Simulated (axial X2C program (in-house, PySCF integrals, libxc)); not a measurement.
**NiC: from the state search to constants**

What are the state, bond length, wavenumber and bond energy of NiC, and what does spin–orbit coupling change?

Method: all-electron X2C, Ni dyall-cv3z, C dyall-v3z; program: an in-house X2C program for linear molecules on PySCF integrals.

All values are calculated.

## Step 1: Input

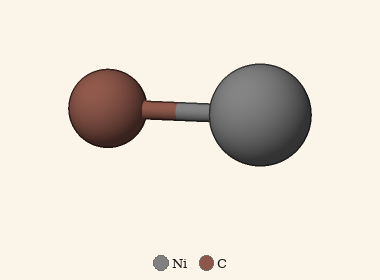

The two atoms at 1.680 Å (nickel grey, carbon brown).

File task.json:

```json
{"zs": [28, 6], "q": 0, "bas": ["dyall-cv3z", "dyall-v3z"], "levels": ["PBE0", "HF", "BP86"], "cc": true, "r0": 1.68, "thr": -2.0, "nmax": 90, "npts": 10, "nst": 2, "ntry": 6}
```

Keys: zs atomic numbers; q charge; bas basis sets; levels methods (HF also brings MP2); cc coupled cluster on or off; r0 starting distance in Å; thr threshold in hartree for freezing inner shells (an s shell follows its p shell); nmax most natural virtual spinors; npts points asked for on the curve; nst determinants followed; ntry starts of the search.

On the command line:

```bash
$ python so2c.py task.json out
```

Spin-free means the one-electron spin-free X2C Hamiltonian; two-component (2c) means X2C with spin–orbit coupling and atomic mean-field two-electron Coulomb and Gaunt terms. Basis: Ni dyall-cv3z contracted to [9s9p6d3f2g], C dyall-v3z contracted to [7s6p2d1f]; Gaussian nuclei, density fitting. Masses: Ni 57.935 u, C 12.000 u.

Notation: σ, π±, δ± give the projection m of an orbital's angular momentum (0, ±1, ±2), α and β its spin, Λ and M_S the sums; ω is the projection of a spinor's total angular momentum and Ω the sum. Logs are in hartree.

The results follow Hamiltonian by Hamiltonian and level by level.

## Step 2: State search with PBE0

PBE0 moves the distance from 1.680 Å to 1.586 Å and compares determinants there.

Spin-free determinants:

```csv
ΔE (eV),state,open shells
0.00,"M_S = 0, Λ = 0",closed shell
0.22,"M_S = 1, Λ = 1","beyond closed shells: σα, π+α"
0.51,"M_S = 0, Λ = 1","beyond closed shells: σα, π+β"
0.93,"M_S = 2, Λ = 2","beyond closed shells: σα, π+α, π-α, δ+α, δ+β, δ-α"
1.20,"M_S = 1, Λ = 1","beyond closed shells: π-α, δ+α, δ+β, δ-α"
1.21,"M_S = 0, Λ = 3","beyond closed shells: π+α, δ+α, δ+β, δ-β"
1.94,"M_S = 1, Λ = 0",beyond closed shells: 2 × σα
```

Two-component determinants:

| ΔE (eV) | state | open shells |
| --- | --- | --- |
| 0.00 | Ω = 0 | closed shell |
| 0.25 | Ω = 2 | excess of +ω over −ω: ω = 1/2, ω = 3/2 |
| 0.48 | Ω = 1 | excess of +ω over −ω: 2 × ω = 1/2 |
| 0.53 | Ω = 1 | excess of +ω over −ω: ω = -1/2, ω = 3/2 |
| 0.86 | Ω = 4 | excess of +ω over −ω: ω = 3/2, ω = 5/2 |
| 1.11 | Ω = 2 | excess of +ω over −ω: ω = -1/2, ω = 5/2 |
| 1.12 | Ω = 3 | excess of +ω over −ω: ω = 1/2, ω = 5/2 |

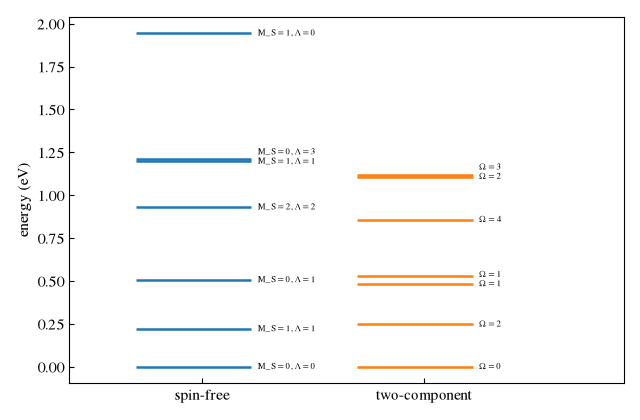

The determinants found, each set from its own lowest.

## Step 3: PBE0, spin-free

State followed: M_S = 0, Λ = 0 (closed shell). The scan is laid around 1.586 Å, a first estimate of the minimum, and this SCF restarts from the orbitals of the search.

Output at 1.586 Å:

```text
spin-free X2C-1e  PBE0
basis functions 147  fitting functions 854  grid points 5074
iter        total energy     max residual
   1      -1558.305216990     1.86e-05
   2      -1558.305216929     9.10e-05
   3      -1558.305216991     9.98e-06
   4      -1558.305216992     4.44e-06
converged
one-electron -2273.76614448  Coulomb 728.25316100  exact exchange -16.78936756  xc functional -52.05694630  nuclear repulsion 56.05408035
```

Along the bond, energies from the lowest point:

| R (Å) | E (eV) | μ (D) | HOMO (eV) | LUMO (eV) | iterations |
| --- | --- | --- | --- | --- | --- |
| 1.380 | 1.0409 | -1.28 | -5.80 | -2.91 | 13 |
| 1.443 | 0.4394 | -1.64 | -5.85 | -2.91 | 12 |
| 1.491 | 0.1760 | -1.87 | -5.89 | -2.91 | 12 |
| 1.538 | 0.0378 | -2.07 | -5.92 | -2.91 | 13 |
| 1.586 | 0.0000 | -2.24 | -5.94 | -2.92 | 4 |
| 1.641 | 0.0552 | -2.41 | -5.97 | -2.93 | 13 |
| 1.697 | 0.1918 | -2.54 | -5.98 | -2.95 | 13 |
| 1.768 | 0.4530 | -2.67 | -6.00 | -2.98 | 13 |
| 1.856 | 0.8564 | -2.79 | -6.01 | -3.03 | 14 |
| 1.982 | 1.5251 | -2.88 | -6.00 | -3.10 | 16 |

Dipoles are positive if C is the positive end.

Outer orbitals at the reference distance:

```
symmetry  occupied  ε (eV)             atomic character
      σα       yes  -16.41  58% C s, 18% Ni d, 11% Ni s
      σα       yes   -9.42   62% Ni d, 21% C p, 12% C s
     π-α       yes   -9.08            75% Ni d, 22% C p
     π+α       yes   -9.08            75% Ni d, 22% C p
     δ-α       yes   -8.05                    100% Ni d
     δ+α       yes   -8.05                    100% Ni d
      σα       yes   -5.94  49% C p, 32% Ni s, 13% Ni d
     π+α        no   -2.92  56% C p, 23% Ni d, 21% Ni p
     π-α        no   -2.92  56% C p, 23% Ni d, 21% Ni p
      σα        no   -1.73  38% Ni p, 35% Ni s, 18% C p
     π+α        no    0.60   82% Ni p, 11% C p, 6% Ni d
```

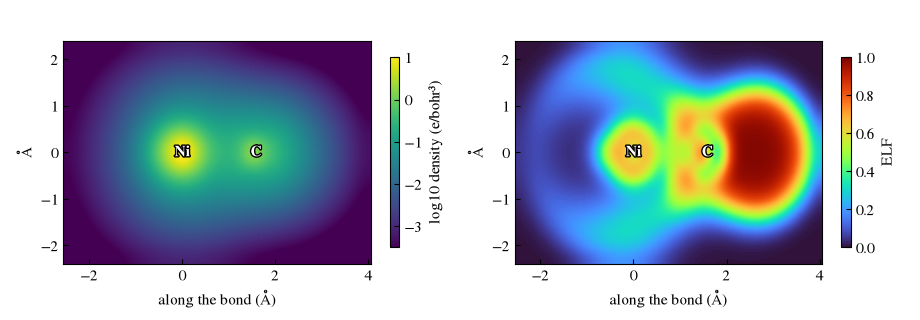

PBE0 fields in a plane through the axis, from a grid of 0.3 Å; Ni lies at z = 0 and C at z = 1.586 Å; the ELF is damped to zero where the density is low.

Re = 1.583 Å, ωe = 986 cm⁻¹, ωexe = 4.57 cm⁻¹, Be = 0.6768 cm⁻¹, De = 3.14 eV, μ = -2.23 D.

## Step 4: HF, spin-free

Output at 1.586 Å:

```text
spin-free X2C-1e  HF
basis functions 147  fitting functions 854  grid points 5074
iter        total energy     max residual
   1      -1556.616373362     1.21e-01
   2      -1556.639681847     3.78e-02
   3      -1556.582518601     1.02e-01
   4      -1556.653418564     4.77e-03
   5      -1556.654412583     7.20e-03
   6      -1556.655160611     2.35e-03
   7      -1556.655367902     1.09e-03
   8      -1556.655430465     3.69e-04
   9      -1556.655434958     2.14e-04
  10      -1556.655435856     1.28e-04
  11      -1556.655436377     4.85e-05
  12      -1556.655436522     9.45e-06
  13      -1556.655436526     1.68e-06
  14      -1556.655436527     4.25e-07
converged
one-electron -2275.79168414  Coulomb 730.46480829  exact exchange -67.38264103  xc functional 0.00000000  nuclear repulsion 56.05408035
```

Re = 1.605 Å, ωe = 881 cm⁻¹, ωexe = 4.66 cm⁻¹, Be = 0.6584 cm⁻¹, De = -3.43 eV, μ = -3.68 D.

## Step 5: BP86, spin-free

The SCF at the reference distance of 1.586 Å:

```text
spin-free X2C-1e  BP86
basis functions 147  fitting functions 854  grid points 5074
iter        total energy     max residual
   1      -1558.920486487     5.06e-02
   2      -1558.877685416     8.86e-02
   3      -1558.629538980     1.80e-01
   4      -1558.902246324     6.25e-02
   5      -1558.925643445     9.28e-03
   6      -1558.924969946     1.34e-02
   7      -1558.926212733     2.04e-03
   8      -1558.926237851     6.42e-04
   9      -1558.926240849     2.93e-05
  10      -1558.926240854     9.66e-06
  11      -1558.926240854     1.82e-06
converged
one-electron -2273.02732401  Coulomb 727.47086087  exact exchange 0.00000000  xc functional -69.42385806  nuclear repulsion 56.05408035
```

Re = 1.604 Å, ωe = 952 cm⁻¹, ωexe = 4.85 cm⁻¹, Be = 0.6589 cm⁻¹, De = 4.98 eV, μ = -1.67 D.

## Step 6: MP2 and beyond, spin-free

Correlated methods: 14 electrons correlated (frozen shells, counted by type: Ni 3 s, 2 p; C 1 s), 224 virtual spinors in MP2, 90 natural virtuals in coupled cluster.

Output of the correlated part at 1.586 Å:

```text
correlated 14  virtual 224  natural virtual 90  E(MP2) -0.874550414  MP2 remainder -0.055364539
iter   CCSD correlation   residual
   1     -0.440755390   8.67e-01
   2     -0.621575897   1.02e+00
   3     -0.634208887   1.54e-01
   4     -0.632427757   6.37e-02
   5     -0.635716451   4.55e-02
   6     -0.640494078   2.28e-02
   7     -0.640013234   8.37e-03
   8     -0.639399895   4.70e-03
   9     -0.639412676   1.09e-03
  10     -0.639422844   4.29e-04
  11     -0.639428247   1.90e-04
  12     -0.639425735   5.47e-05
  13     -0.639426950   2.80e-05
  14     -0.639426070   1.41e-05
  15     -0.639425690   6.91e-06
  16     -0.639426280   3.92e-06
  17     -0.639426144   2.46e-06
  18     -0.639426193   1.06e-06
  19     -0.639426257   5.62e-07
  20     -0.639426249   2.96e-07
(T) -0.061079123  T1 0.1067  D1 0.2233  max T2 0.108
```

T1 in the output is the amplitude norm over the root of the electron number; divide by √2 for the Lee–Taylor value.

MP2: Re = 1.558 Å, ωe = 1140 cm⁻¹, Be = 0.6985 cm⁻¹, De = 7.19 eV.

CCSD: Re = 1.563 Å, ωe = 1054 cm⁻¹, ωexe = 4.4 cm⁻¹, Be = 0.6943 cm⁻¹, De = 2.93 eV. T1 at Re = 0.073 (Lee–Taylor, the printed value over √2).

CCSD(T): Re = 1.597 Å, ωe = 955 cm⁻¹, ωexe = 6.07 cm⁻¹, Be = 0.6652 cm⁻¹, De = 4.11 eV. T1 at Re = 0.076 (Lee–Taylor, the printed value over √2).

## Step 7: A higher determinant, spin-free

State: M_S = 1, Λ = 1 (beyond closed shells: σα, π+α).

Output at the reference distance:

```text
spin-free X2C-1e  PBE0
basis functions 147  fitting functions 854  grid points 5074
iter        total energy     max residual
   1      -1558.297125679     2.27e-05
   2      -1558.297125691     1.81e-05
   3      -1558.297125692     2.39e-05
   4      -1558.297125699     1.30e-05
   5      -1558.297125702     9.42e-06
   6      -1558.297125703     2.24e-06
converged
one-electron -2274.54345168  Coulomb 729.14058671  exact exchange -16.83030426  xc functional -52.11803682  nuclear repulsion 56.05408035
```

| R (Å) | E above the lowest PBE0 point (eV) |
| --- | --- |
| 1.380 | 1.249 |
| 1.443 | 0.678 |
| 1.491 | 0.425 |
| 1.538 | 0.283 |
| 1.586 | 0.220 |
| 1.641 | 0.209 |
| 1.697 | 0.241 |
| 1.768 | 0.329 |
| 1.856 | 0.487 |

No constants are quoted: fits of two degrees disagree.

## Step 8: The spin-free curves together

Energy (eV) of the followed determinant, spin-free, from each level's lowest point:

| R (Å) | PBE0 | HF | MP2 | CCSD | CCSD(T) | BP86 |
| --- | --- | --- | --- | --- | --- | --- |
| 1.380 | 1.041 | 1.019 | 1.050 | n/a | n/a | 1.237 |
| 1.443 | 0.439 | 0.471 | 0.378 | 0.342 | 0.522 | 0.564 |
| 1.491 | 0.176 | 0.215 | 0.112 | 0.108 | 0.226 | 0.254 |
| 1.538 | 0.038 | 0.064 | 0.000 | 0.002 | 0.061 | 0.075 |
| 1.586 | 0.000 | 0.000 | 0.008 | 0.000 | 0.000 | 0.000 |
| 1.641 | 0.055 | 0.013 | 0.135 | 0.100 | 0.029 | 0.016 |
| 1.697 | 0.192 | 0.099 | 0.359 | 0.285 | 0.138 | 0.116 |
| 1.768 | 0.453 | 0.288 | 0.760 | 0.612 | 0.358 | 0.334 |
| 1.856 | 0.856 | 0.596 | 1.379 | n/a | n/a | 0.687 |
| 1.982 | 1.525 | 1.109 | 2.458 | n/a | n/a | 1.288 |

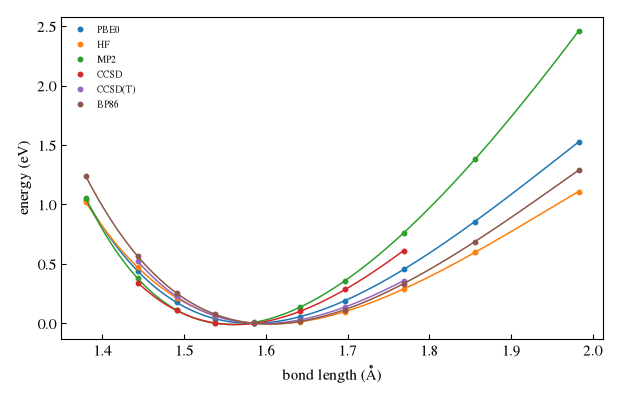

Curves of the followed state, spin-free, each from its own lowest point.

## Step 9: PBE0, 2c

State followed: Ω = 0 (closed shell). The scan is laid around 1.586 Å, a first estimate of the minimum, and this SCF restarts from the orbitals of the search.

The SCF at the reference distance of 1.586 Å:

```text
two-component X2C + atomic mean field  PBE0
basis functions 147  fitting functions 854  grid points 5074
iter        total energy     max residual
   1      -1557.875214072     8.27e-06
   2      -1557.875214069     3.50e-05
   3      -1557.875214077     4.10e-06
   4      -1557.875214079     5.61e-06
   5      -1557.875214081     4.03e-06
   6      -1557.875214082     8.46e-07
converged
one-electron -2272.69425410  Coulomb 728.04367836  exact exchange -16.78484902  xc functional -52.04268884  nuclear repulsion 56.05408035  atomic mean-field constant -0.45118084
```

Along the bond, energies from the lowest point:

| R (Å) | E (eV) | μ (D) | HOMO (eV) | LUMO (eV) | iterations |
| --- | --- | --- | --- | --- | --- |
| 1.380 | 1.0440 | -1.29 | -5.79 | -2.94 | 16 |
| 1.443 | 0.4418 | -1.65 | -5.85 | -2.93 | 15 |
| 1.491 | 0.1777 | -1.88 | -5.88 | -2.93 | 15 |
| 1.538 | 0.0386 | -2.08 | -5.91 | -2.93 | 14 |
| 1.586 | 0.0000 | -2.25 | -5.94 | -2.94 | 6 |
| 1.641 | 0.0541 | -2.41 | -5.96 | -2.95 | 14 |
| 1.697 | 0.1895 | -2.55 | -5.98 | -2.97 | 14 |
| 1.768 | 0.4492 | -2.68 | -6.00 | -3.00 | 16 |
| 1.856 | 0.8504 | -2.79 | -6.01 | -3.05 | 17 |
| 1.982 | 1.5133 | -2.91 | -6.01 | -3.11 | 27 |

Dipoles are positive if C is the positive end.

Outer spinors at the reference distance:

| ω | occupied | ε (eV) | atomic character | λ mixture |
| --- | --- | --- | --- | --- |
| 1/2 | yes | -16.41 | 58% C s, 18% Ni d, 11% Ni s | 100% σ |
| 1/2 | yes | -9.46 | 64% Ni d, 20% C p, 10% C s | 90% σ, 10% π |
| 1/2 | yes | -9.10 | 74% Ni d, 22% C p | 90% π, 10% σ |
| 3/2 | yes | -9.06 | 75% Ni d, 22% C p | 98% π, 2% δ |
| 3/2 | yes | -8.13 | 99% Ni d | 98% δ, 2% π |
| 5/2 | yes | -7.97 | 100% Ni d | 100% δ |
| 1/2 | yes | -5.94 | 49% C p, 32% Ni s, 13% Ni d | 100% σ |
| 1/2 | no | -2.94 | 56% C p, 22% Ni d, 21% Ni p | 100% π |
| 3/2 | no | -2.89 | 55% C p, 24% Ni d, 21% Ni p | 100% π |
| 1/2 | no | -1.72 | 38% Ni p, 34% Ni s, 18% C p | 100% σ |
| 1/2 | no | 0.59 | 82% Ni p, 11% C p, 6% Ni d | 100% π |

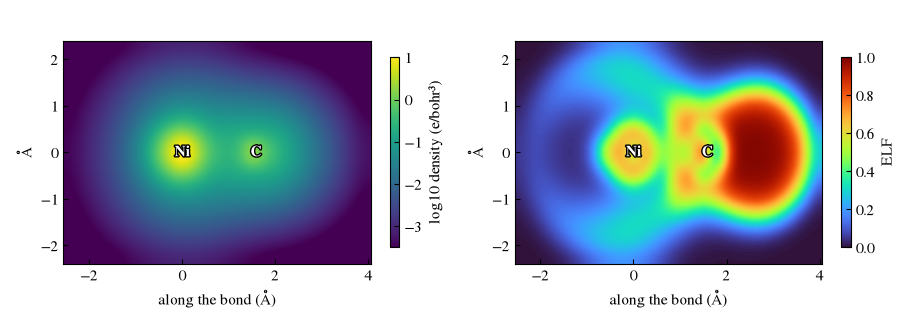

PBE0 fields in a plane through the axis, from a grid of 0.3 Å; Ni lies at z = 0 and C at z = 1.586 Å; the ELF is damped to zero where the density is low.

Re = 1.583 Å, ωe = 984 cm⁻¹, ωexe = 4.58 cm⁻¹, Be = 0.6763 cm⁻¹, De = 3.13 eV, μ = -2.24 D.

## Step 10: HF, 2c

Output at 1.586 Å:

```text
two-component X2C + atomic mean field  HF
basis functions 147  fitting functions 854  grid points 5074
iter        total energy     max residual
   1      -1556.187072285     1.21e-01
   2      -1556.213625314     2.87e-02
   3      -1556.209316568     4.50e-02
   4      -1556.222056025     1.07e-02
   5      -1556.223987194     7.16e-03
   6      -1556.225174317     4.54e-03
   7      -1556.225780833     2.41e-03
   8      -1556.226217884     2.50e-03
   9      -1556.226442422     2.16e-03
  10      -1556.226599385     2.24e-03
  11      -1556.226590486     2.07e-03
  12      -1556.226554792     1.93e-03
  13      -1556.226349851     1.61e-03
  14      -1556.226265236     1.18e-03
  15      -1556.226230183     5.73e-04
  16      -1556.226232130     5.85e-04
  17      -1556.226246745     5.68e-04
  18      -1556.226269480     5.38e-04
  19      -1556.226289357     5.02e-04
  20      -1556.226320169     4.59e-04
  21      -1556.226332683     4.23e-04
  22      -1556.226348999     4.05e-04
  23      -1556.226359513     3.92e-04
  24      -1556.226349309     3.69e-04
  25      -1556.226349232     3.70e-04
  26      -1556.226342113     3.59e-04
  27      -1556.226335051     3.61e-04
  28      -1556.226316548     3.67e-04
  29      -1556.226300881     3.72e-04
  30      -1556.226269863     4.69e-04
  31      -1556.226209222     6.25e-04
  32      -1556.226158929     6.13e-04
  33      -1556.226069014     7.96e-04
  34      -1556.226098830     3.04e-04
  35      -1556.226055936     4.94e-04
  36      -1556.225885542     1.31e-03
  37      -1556.225831293     9.49e-04
  38      -1556.225817537     8.23e-04
  39      -1556.225840308     6.62e-04
  40      -1556.225848795     5.76e-04
  41      -1556.225887890     2.77e-04
  42      -1556.225887594     2.50e-04
  43      -1556.225885952     2.92e-04
  44      -1556.225882668     3.48e-04
  45      -1556.225908089     2.91e-04
  46      -1556.225946439     3.21e-04
  47      -1556.225955386     2.94e-04
  48      -1556.225962692     2.87e-04
  49      -1556.225958388     2.65e-04
  50      -1556.225959629     2.64e-04
  51      -1556.225966373     2.70e-04
  52      -1556.225967401     2.63e-04
  53      -1556.225968234     2.64e-04
  54      -1556.225948233     3.17e-04
  55      -1556.225948769     2.52e-04
  56      -1556.225902328     5.06e-04
  57      -1556.225892919     3.40e-04
  58      -1556.225892660     2.43e-04
  59      -1556.225828682     6.60e-04
  60      -1556.225814062     4.20e-04
  61      -1556.225801502     3.49e-04
  62      -1556.225794865     2.74e-04
  63      -1556.225797250     1.92e-04
  64      -1556.225795978     1.96e-04
  65      -1556.225798742     1.97e-04
  66      -1556.225801232     1.99e-04
  67      -1556.225802240     1.98e-04
  68      -1556.225801910     1.96e-04
  69      -1556.225802754     1.97e-04
  70      -1556.225805583     2.01e-04
  71      -1556.225800662     1.99e-04
  72      -1556.225804000     1.97e-04
  73      -1556.225802150     1.95e-04
  74      -1556.225805349     2.01e-04
  75      -1556.225805607     2.05e-04
  76      -1556.225807556     2.08e-04
  77      -1556.225809802     2.10e-04
  78      -1556.225809670     2.10e-04
  79      -1556.225810225     2.11e-04
  80      -1556.225808930     2.10e-04
NOT converged
one-electron -2274.69276392  Coulomb 730.22759858  exact exchange -67.36354310  xc functional 0.00000000  nuclear repulsion 56.05408035  atomic mean-field constant -0.45118084
```

No constants are quoted: only 3 points converged.

## Step 11: BP86, 2c

Output at 1.586 Å:

```text
two-component X2C + atomic mean field  BP86
basis functions 147  fitting functions 854  grid points 5074
iter        total energy     max residual
   1      -1558.490113807     5.05e-02
   2      -1558.447613085     8.84e-02
   3      -1558.198690129     1.81e-01
   4      -1558.471596926     6.28e-02
   5      -1558.495301741     9.17e-03
   6      -1558.494612710     1.35e-02
   7      -1558.495856251     2.04e-03
   8      -1558.495881517     6.47e-04
   9      -1558.495884395     3.05e-05
  10      -1558.495884399     1.01e-05
  11      -1558.495884400     1.88e-06
converged
one-electron -2271.95587886  Coulomb 727.26177828  exact exchange 0.00000000  xc functional -69.40468333  nuclear repulsion 56.05408035  atomic mean-field constant -0.45118084
```

Re = 1.605 Å, ωe = 950 cm⁻¹, ωexe = 4.86 cm⁻¹, Be = 0.6585 cm⁻¹, De = 4.98 eV, μ = -1.67 D.

## Step 12: MP2, 2c

Correlated methods: 14 electrons correlated (frozen shells, counted by type: Ni 3 s, 2 p; C 1 s), 224 virtual spinors in MP2.

MP2: No constants are quoted: the scan has only 3 points.

## Step 13: A higher determinant, 2c

State: Ω = 2 (excess of +ω over −ω: ω = 1/2, ω = 3/2).

Output at the reference distance:

```text
two-component X2C + atomic mean field  PBE0
basis functions 147  fitting functions 854  grid points 5074
iter        total energy     max residual
   1      -1557.866123133     6.13e-06
   2      -1557.866123133     1.38e-05
converged
one-electron -2273.48217606  Coulomb 728.94129317  exact exchange -16.82492387  xc functional -52.10321588  nuclear repulsion 56.05408035  atomic mean-field constant -0.45118084
```

| R (Å) | E above the lowest PBE0 point (eV) |
| --- | --- |
| 1.380 | 1.278 |
| 1.443 | 0.705 |
| 1.491 | 0.452 |
| 1.538 | 0.309 |
| 1.586 | 0.247 |
| 1.641 | 0.238 |
| 1.697 | 0.271 |
| 1.768 | 0.359 |
| 1.856 | 0.517 |

No constants are quoted: fits of two degrees disagree.

## Step 14: The 2c curves together

Energy (eV) of the followed determinant, 2c, from each level's lowest point:

| R (Å) | PBE0 | HF | MP2 | BP86 |
| --- | --- | --- | --- | --- |
| 1.380 | 1.044 | n/a | n/a | 1.240 |
| 1.443 | 0.442 | n/a | n/a | 0.566 |
| 1.491 | 0.178 | n/a | n/a | 0.256 |
| 1.538 | 0.039 | n/a | n/a | 0.076 |
| 1.586 | 0.000 | n/a | n/a | 0.000 |
| 1.641 | 0.054 | n/a | n/a | 0.015 |
| 1.697 | 0.190 | n/a | n/a | 0.114 |
| 1.768 | 0.449 | 0.000 | 0.000 | 0.331 |
| 1.856 | 0.850 | 0.301 | 0.622 | 0.683 |
| 1.982 | 1.513 | 0.804 | 1.734 | 1.281 |

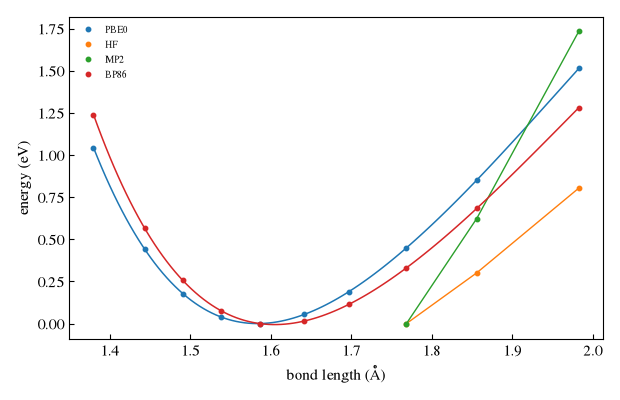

Curves of the followed state, 2c, each from its own lowest point.

Time for the job: 3.3 min (1 thread of Intel Xeon 6975P-C (Granite Rapids), shared host).

## Step 15: Constants

Lowest determinant that the search found at its distance, spin-free: M_S = 0, Λ = 0 (closed shell).

Lowest determinant that the search found at its distance, 2c: Ω = 0 (closed shell).

```json
{"Hamiltonian": "spin-free", "level": "PBE0", "Re (Å)": "1.583", "ωe (cm⁻¹)": "986", "De (eV)": "3.14", "μ (D)": "-2.23"}
{"Hamiltonian": "spin-free", "level": "HF", "Re (Å)": "1.605", "ωe (cm⁻¹)": "881", "De (eV)": "-3.43", "μ (D)": "-3.68"}
{"Hamiltonian": "spin-free", "level": "MP2", "Re (Å)": "1.558", "ωe (cm⁻¹)": "1140", "De (eV)": "7.19", "μ (D)": "n/a"}
{"Hamiltonian": "spin-free", "level": "CCSD", "Re (Å)": "1.563", "ωe (cm⁻¹)": "1054", "De (eV)": "2.93", "μ (D)": "n/a"}
{"Hamiltonian": "spin-free", "level": "CCSD(T)", "Re (Å)": "1.597", "ωe (cm⁻¹)": "955", "De (eV)": "4.11", "μ (D)": "n/a"}
{"Hamiltonian": "spin-free", "level": "BP86", "Re (Å)": "1.604", "ωe (cm⁻¹)": "952", "De (eV)": "4.98", "μ (D)": "-1.67"}
{"Hamiltonian": "2c", "level": "PBE0", "Re (Å)": "1.583", "ωe (cm⁻¹)": "984", "De (eV)": "3.13", "μ (D)": "-2.24"}
{"Hamiltonian": "2c", "level": "BP86", "Re (Å)": "1.605", "ωe (cm⁻¹)": "950", "De (eV)": "4.98", "μ (D)": "-1.67"}
```

Dipoles are positive if C is the positive end. No constants: 2c HF (only 3 points converged); 2c MP2 (the scan has only 3 points).

Time per point (s) on 1 thread of Intel Xeon 6975P-C (Granite Rapids), shared host (2c runs); the times are rough: PBE0 0.44, BP86 0.31.

What this shows: At PBE0, going from spin-free to two-component changes Re by +1 mÅ, ωe by -0.2 %, which is small (part of it comes from the scalar share of the two-electron terms). It costs about 1.6 times the time. De moves by -0.01 eV; both De rest on single-determinant atoms, which can miss part of an open shell's spin–orbit lowering. De is negative at HF: there the minimum lies above the ground-state fragments.

De refers to Ni + C, each in the lowest determinant found, which need not be this curve's own limit. Each curve is one determinant whose occupation by symmetry is held fixed; it was picked as the lowest of a PBE0 search that is not exhaustive. The closed shell is kept restricted; where the fragments are open shells, the energy then runs too high at long range. Dissociation energies refer to the lowest single-determinant-based atoms at the same level and basis. Coupled cluster ran in a truncated set of natural virtual spinors; the MP2 energy of the rest was added. T1 at Re is 0.076 (Lee–Taylor), above the customary mark of 0.02.
